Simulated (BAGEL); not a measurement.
**CH5BS− (SMILES [BH2-]SC): UHF/6-31G(d) (density fitting with qzvpp-jkfit, spherical functions)**

Aim: the vertical doublet–quartet gap of CH5BS− at UHF/6-31G* (density fitting with qzvpp-jkfit, spherical functions), from 2 runs. 

Program for the calculation: BAGEL 1.2.2.

1 further run of the same task is left out (set aside as unsound or not needed).

### 1 Starting point

CH5BS− has 8 atoms, charge -1, and is taken as a doublet. SMILES: `[BH2-]SC`. The coordinates come from a GFN2-xTB relaxation.

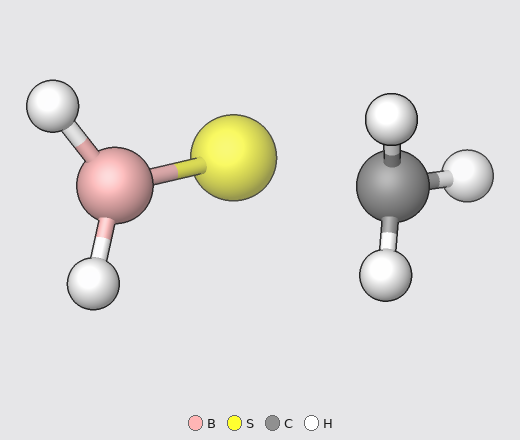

Viewed from a chosen angle; boron pink, sulfur yellow, carbon grey, hydrogen white.

### 2 A single-point energy at UHF/6-31G(d) (density fitting with qzvpp-jkfit, spherical functions)

The input, input.json:

```json
{ "bagel" : [

{
  "title" : "molecule",
  "basis" : "6-31gs.json",
  "df_basis" : "qzvpp-jkfit",
  "angstrom" : "true",
  "geometry" : [
    { "atom" : "B", "xyz" : [   -0.944180,    1.016160,   -0.999290 ] },
    { "atom" : "S", "xyz" : [    0.679900,    0.337000,   -1.004870 ] },
    { "atom" : "C", "xyz" : [    0.807640,   -0.844480,    0.816650 ] },
    { "atom" : "H", "xyz" : [   -1.903120,    0.325970,   -1.179850 ] },
    { "atom" : "H", "xyz" : [   -1.104760,    2.187800,   -0.842700 ] },
    { "atom" : "H", "xyz" : [    0.706170,   -0.144060,    1.635140 ] },
    { "atom" : "H", "xyz" : [    1.772590,   -1.331700,    0.803180 ] },
    { "atom" : "H", "xyz" : [   -0.014250,   -1.546690,    0.771740 ] }
  ]
},
{ "title" : "uhf", "charge" : -1, "nopen" : 1 },
{ "title" : "print", "file" : "orbitals.molden", "orbitals" : "true" }

]}
```

The basis set 6-31G* is read from a file made from the Basis Set Exchange's data (not shown).

Command:

```bash
$ BAGEL_NUM_THREADS=1 BAGEL input.json > input.out
```

The log of the run:

```text
* using 1 threads per process

  ===============================================================
  ===============================================================

  *** Geometry ***

  { "atom" : "B", "xyz" : [     -1.784242,      1.920264,     -1.888384 ] },
  { "atom" : "S", "xyz" : [      1.284825,      0.636838,     -1.898929 ] },
  { "atom" : "C", "xyz" : [      1.526218,     -1.595836,      1.543245 ] },
  { "atom" : "H", "xyz" : [     -3.596376,      0.615994,     -2.229593 ] },
  { "atom" : "H", "xyz" : [     -2.087694,      4.134343,     -1.592472 ] },
  { "atom" : "H", "xyz" : [      1.334468,     -0.272234,      3.089967 ] },
  { "atom" : "H", "xyz" : [      3.349710,     -2.516548,      1.517790 ] },
  { "atom" : "H", "xyz" : [     -0.026929,     -2.922821,      1.458377 ] },

  Number of auxiliary basis functions:      368

  Since a DF basis is specified, we compute 2- and 3-index integrals:
    o Being stored without compression. Storage requirement is 0.009 GB

  Number of basis functions:       56
  Number of electrons      :       32

    * METHOD: MOLECULE                             0.12

  *** Open-shell HF ***

  === Nuclear Repulsion ===
    87.6148761818

      * DIIS with orbital gradients will be used.

  === UHF iteration (6-31gs.json) ===
      0       -462.81536063          0.02915358           0.04
      1       -462.89303125          0.00981626           0.04
      2       -462.90323940          0.00411744           0.04
      3       -462.90572568          0.00113574           0.04
      4       -462.90696777          0.00054125           0.04
      5       -462.90754654          0.00043192           0.04
      6       -462.90820619          0.00016485           0.04
      7       -462.90825027          0.00006830           0.04
      8       -462.90825545          0.00003217           0.04
      9       -462.90825710          0.00002414           0.04
     10       -462.90825804          0.00001569           0.04
     11       -462.90825865          0.00000612           0.04
     12       -462.90825871          0.00000260           0.04
     13       -462.90825872          0.00000136           0.04
     14       -462.90825872          0.00000092           0.04
     15       -462.90825873          0.00000056           0.04
     16       -462.90825873          0.00000028           0.04
     17       -462.90825873          0.00000012           0.04
     18       -462.90825873          0.00000006           0.04
     19       -462.90825873          0.00000002           0.04
     20       -462.90825873          0.00000001           0.05
     21       -462.90825873          0.00000001           0.04
    * SCF iteration converged.

    * S^2 (UHF) is 0.8642

    * Permanent dipole moment:
           (   -0.785250,     0.897116,    -0.923610) a.u.

    * METHOD: UHF                                  1.01

    * METHOD: PRINT                                0.01

  ===============================================================
```

Run time: 1.3 s. Hardware: 1 thread of Arm Neoverse V1, shared host.

### 3 The quartet

The input, input.json:

```json
{ "bagel" : [

{
  "title" : "molecule",
  "basis" : "6-31gs.json",
  "df_basis" : "qzvpp-jkfit",
  "angstrom" : true,
  "geometry" : [
    { "atom" : "B", "xyz" : [      -0.944180,       1.016160,      -0.999290 ] },
    { "atom" : "S", "xyz" : [       0.679900,       0.337000,      -1.004870 ] },
    { "atom" : "C", "xyz" : [       0.807640,      -0.844480,       0.816650 ] },
    { "atom" : "H", "xyz" : [      -1.903120,       0.325970,      -1.179850 ] },
    { "atom" : "H", "xyz" : [      -1.104760,       2.187800,      -0.842700 ] },
    { "atom" : "H", "xyz" : [       0.706170,      -0.144060,       1.635140 ] },
    { "atom" : "H", "xyz" : [       1.772590,      -1.331700,       0.803180 ] },
    { "atom" : "H", "xyz" : [      -0.014250,      -1.546690,       0.771740 ] }
  ]
},

{
  "title" : "uhf",
  "charge" : -1,
  "nopen" : 3
},

{
  "title" : "print",
  "file" : "orbitals.molden",
  "orbitals" : true
}

]}
```

The basis set 6-31G* is read from a file made from the Basis Set Exchange's data (not shown).

Command:

```bash
$ BAGEL_NUM_THREADS=1 BAGEL input.json > input.out
```

The log of the run:

```text
* using 1 threads per process

  ===============================================================
  ===============================================================

  *** Geometry ***

  { "atom" : "B", "xyz" : [     -1.784242,      1.920264,     -1.888384 ] },
  { "atom" : "S", "xyz" : [      1.284825,      0.636838,     -1.898929 ] },
  { "atom" : "C", "xyz" : [      1.526218,     -1.595836,      1.543245 ] },
  { "atom" : "H", "xyz" : [     -3.596376,      0.615994,     -2.229593 ] },
  { "atom" : "H", "xyz" : [     -2.087694,      4.134343,     -1.592472 ] },
  { "atom" : "H", "xyz" : [      1.334468,     -0.272234,      3.089967 ] },
  { "atom" : "H", "xyz" : [      3.349710,     -2.516548,      1.517790 ] },
  { "atom" : "H", "xyz" : [     -0.026929,     -2.922821,      1.458377 ] },

  Number of auxiliary basis functions:      368

  Since a DF basis is specified, we compute 2- and 3-index integrals:
    o Being stored without compression. Storage requirement is 0.009 GB

  Number of basis functions:       56
  Number of electrons      :       32

    * METHOD: MOLECULE                             0.12

  *** Open-shell HF ***

  === Nuclear Repulsion ===
    87.6148761818

      * DIIS with orbital gradients will be used.

  === UHF iteration (6-31gs.json) ===
      0       -462.65739845          0.03268300           0.04
      1       -462.75783457          0.01162389           0.04
      2       -462.77400907          0.00507313           0.04
      3       -462.77753363          0.00177506           0.04
      4       -462.77918323          0.00062899           0.04
      5       -462.77946483          0.00026865           0.04
      6       -462.77955099          0.00010198           0.04
      7       -462.77956738          0.00007600           0.04
      8       -462.77957929          0.00004900           0.05
      9       -462.77958395          0.00002516           0.04
     10       -462.77958548          0.00000977           0.04
     11       -462.77958578          0.00000463           0.05
     12       -462.77958584          0.00000187           0.05
     13       -462.77958586          0.00000082           0.05
     14       -462.77958586          0.00000041           0.05
     15       -462.77958586          0.00000025           0.04
     16       -462.77958586          0.00000011           0.05
     17       -462.77958586          0.00000007           0.05
     18       -462.77958586          0.00000004           0.04
     19       -462.77958586          0.00000003           0.04
     20       -462.77958586          0.00000001           0.04
     21       -462.77958586          0.00000001           0.04
    * SCF iteration converged.

    * S^2 (UHF) is 3.7776

    * Permanent dipole moment:
           (   -1.249768,     0.886685,    -0.604906) a.u.

    * METHOD: UHF                                  1.07

    * METHOD: PRINT                                0.01

  ===============================================================
```

It took 1.3 s on 1 thread of Arm Neoverse V1, shared host.

### 4 Outcome

At UHF/6-31G* (density fitting with qzvpp-jkfit, spherical functions):

| quantity | value |
| --- | --- |
| doublet: total energy | -462.90826 Eh |
| doublet: ⟨S²⟩ | 0.864 |
| quartet: total energy | -462.77959 Eh |
| quartet: ⟨S²⟩ | 3.778 |
| vertical energy of the quartet above the doublet | 3.501 eV |

What this shows: At this shape the quartet lies 3.50 eV (338 kJ/mol) above the doublet. For an anion a state so high probably lies above electron detachment. ⟨S²⟩ (doublet) is 0.86 where a pure doublet has 0.75: the reference is spin-contaminated.
